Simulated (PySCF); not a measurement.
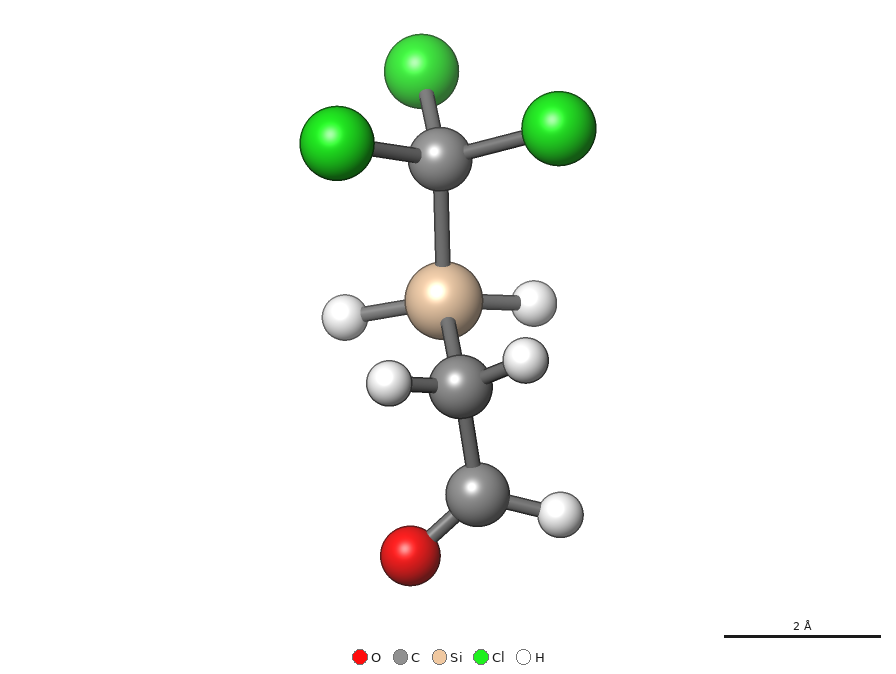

Every bond is drawn as one stick, whatever its order.

The geometry was computed by an optimisation with GFN2-xTB. No frequency run is at hand to confirm it as a minimum.

**Which formula does it have?**

C3H5Cl3OSi, 13 atoms: 3 carbon, 5 hydrogen, 3 chlorine, 1 oxygen and 1 silicon.

**How many bonds of each kind are drawn?**

3 C–Cl, 3 C–H, 2 C–Si, 2 Si–H, 1 C–O, 1 C–C.

**What is its SMILES?**

O=CC[SiH2]C(Cl)(Cl)Cl

**Name functional groups in it.**

Among them: aldehyde, C–Cl bond, Si–H bond.

More results for the same structure follow; atom numbers are the same in all pictures, views and colours differ.

**Symmetry**

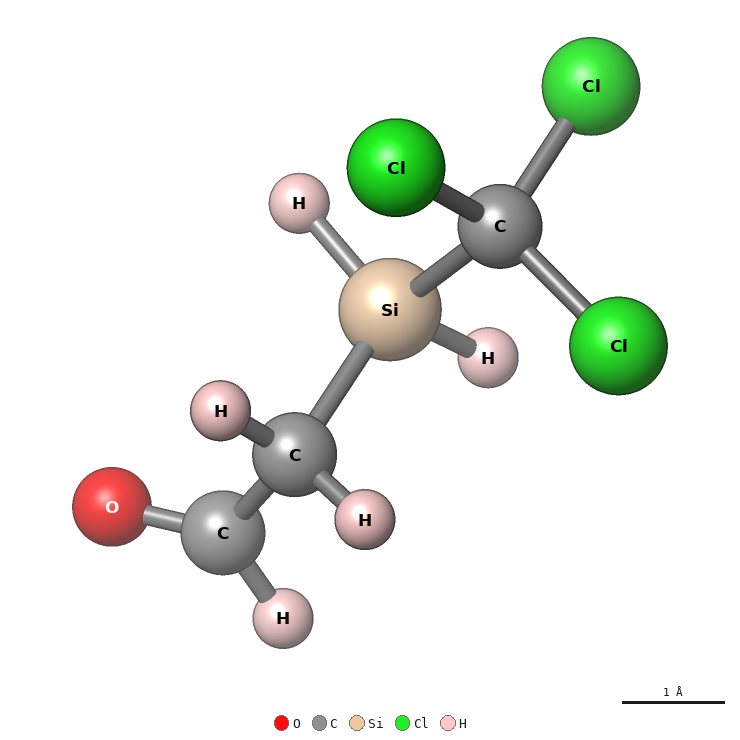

Distant atoms are faded towards the background colour. No frequency run is at hand to confirm it as a minimum. Masses are those of the most abundant isotopes; constants are for the rigid equilibrium geometry.

**Classify the rotor and give the rotational constants (GHz).**

An asymmetric top (C1): A = 1.59, B = 0.541, C = 0.537 GHz. Ray's parameter κ is −0.99, close to the prolate limit.

**Dipole moment**

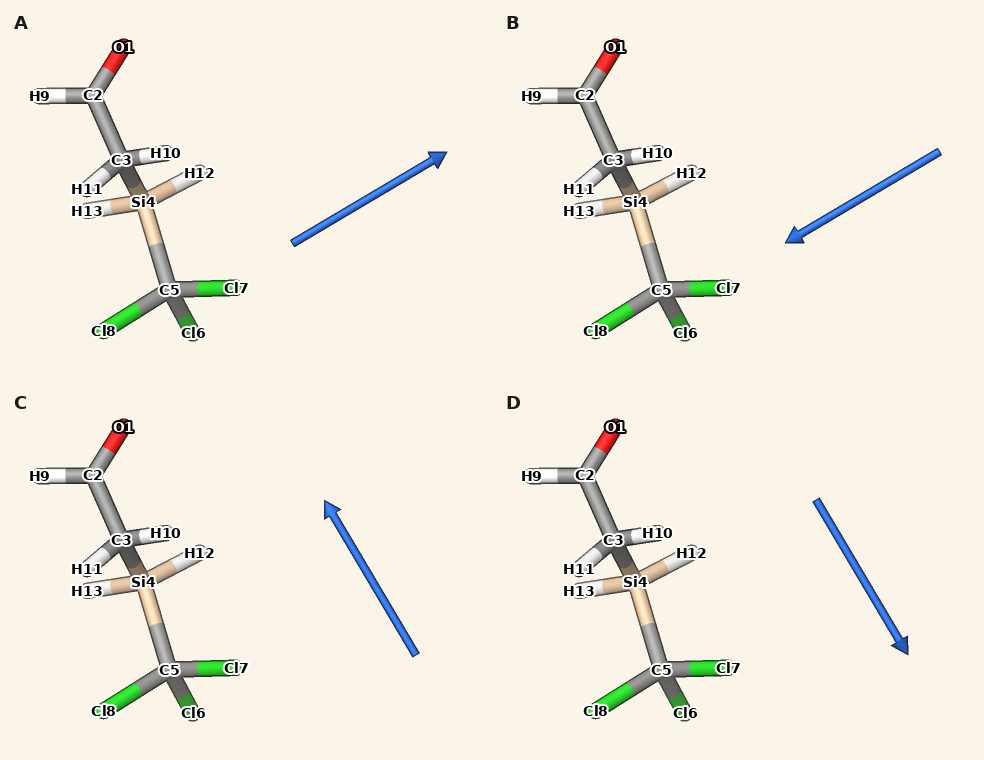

The same molecule four times, each with an arrow. No frequency run is at hand to confirm it as a minimum. Method: B3LYP/pcJ-1, gas phase (PySCF 2.14.0).

**Which arrow points along the dipole moment, from the negative to the positive end?**

B. The dipole moment is 1.54 D; it points from the side of H12 to the side of Cl8 (the outermost atoms at the two ends).

**Spin–spin coupling**

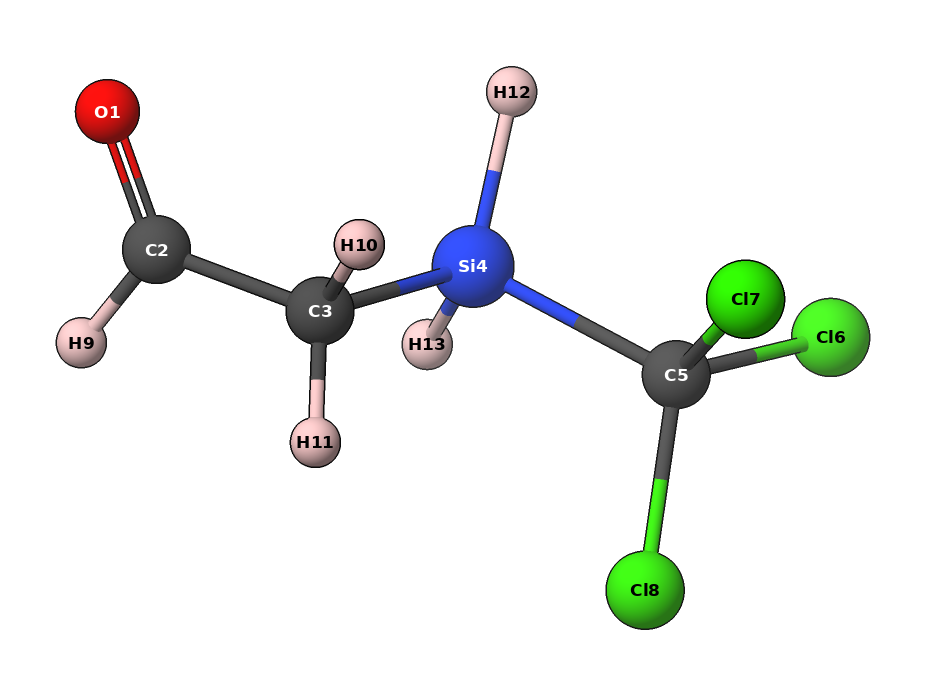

No frequency run is at hand to confirm it as a minimum. Properties computed with B3LYP/pcJ-1 indirect spin-spin coupling, non-relativistic, gas phase (PySCF 2.14.0). Isotopes: 13C, 1H, 17O, 29Si.

Give the spin–spin coupling constants of these pairs, with the number of bonds between them: Si4/H12, Si4/H13, Si4/H10, O1/Si4.

```csv
pair,bonds apart,J (Hz)
"Si4, H12",1,−257.9
"Si4, H13",1,−238.6
"Si4, H10",2,10.4
"O1, Si4",3,3.1
```

**Quadrupole coupling**

No frequency run is at hand to confirm it as a minimum. Electric field gradients from the ground-state density, B3LYP/pcJ-1 (PySCF 2.14.0), non-relativistic apart from any core potentials.

Give the largest field-gradient component, the quadrupole coupling constant and the asymmetry for 17O at O1 (Q = −25.6 mb), 35Cl at Cl6 (Q = −81.7 mb), 35Cl at Cl7 (Q = −81.7 mb), 35Cl at Cl8 (Q = −81.7 mb).

| atom | V_zz (a.u.) | e²qQ/h (MHz) | η |
| --- | --- | --- | --- |
| O1 | −2.002 | 12.04 | 0.56 |
| Cl6 | 4.168 | −80.0 | 0.02 |
| Cl7 | 4.169 | −80.0 | 0.01 |
| Cl8 | 4.148 | −79.6 | 0.02 |

The geometry is semi-empirical. Around Si such bond lengths and angles can be off by a tenth of an ångström or more and by several degrees, and values that hang on the shape move with them.

Time and hardware: the B3LYP/pcJ-1 indirect spin-spin coupling run behind this (13 atoms in its input) needed 95 s on one thread of Arm Neoverse V2, with a peak memory of 1.2 GiB. The host was shared, so the time is rough.
